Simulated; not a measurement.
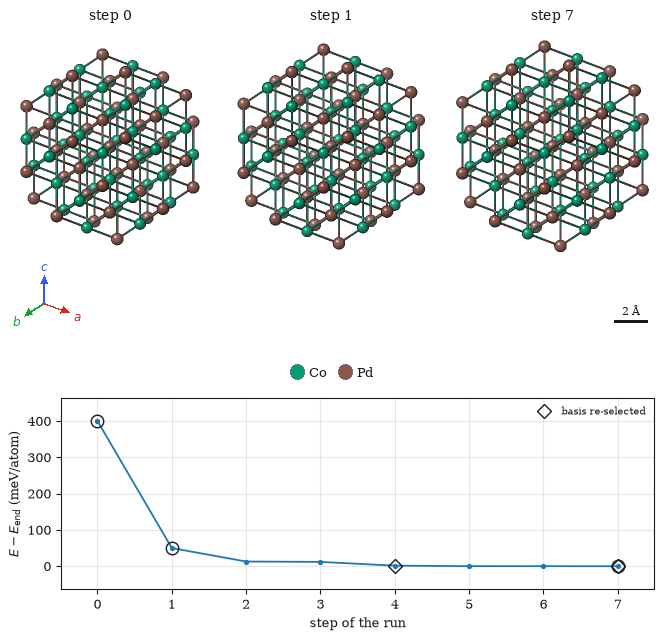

Frames of a relaxation of solid CoPd (a generated structure, set up in Fm-3m) (coarse preliminary run), marked on the history of the run. Style: ball-and-stick. Shown: the conventional cell (4 times the calculation's cell), from a free direction. Lengths and directions refer to the drawn axes.

Method: DFT PBE, scalar-relativistic, plane waves, PAW. Settings: plane-wave cutoff 420 eV; k-point mesh 6 × 6 × 6; occupations gaussian; smearing width 0.1 eV; collinear spin; cell and atoms relaxed; force threshold 0.04 eV/Å; at most 70 steps.

Q: What happens along the run?

A: The energy falls by 400 meV per atom in 5 accepted moves (7 points after the start). All forces vanish by symmetry, so only the cell relaxes. Pressure: 47.48 GPa at the start and 0.00 GPa at the end. At 2 points the geometry stayed and the basis and grid were re-selected for the new cell (energy shift of 10.4 meV per atom at most each time). No atom moves by more than 0.005 Å relative to the cell. The volume changes by +26.2 %, with a = b = c 4.623 → 4.996 Å (+8.1 %). Near-neighbour distances that change, for instance: Co–Pd 2.312 → 2.498 Å. The space group stays Fm-3m (No. 225). Cost: 14 s on 1 thread of Intel(R) Xeon(R) Platinum 8259CL CPU @ 2.50GHz (Skylake/Cascade Lake), on a shared host, peak memory 0.35 GiB. From step 0 to 1: volume +15.8 %, energy −350 meV per atom. From step 1 to 7: volume +9.0 %, energy −50.1 meV per atom.
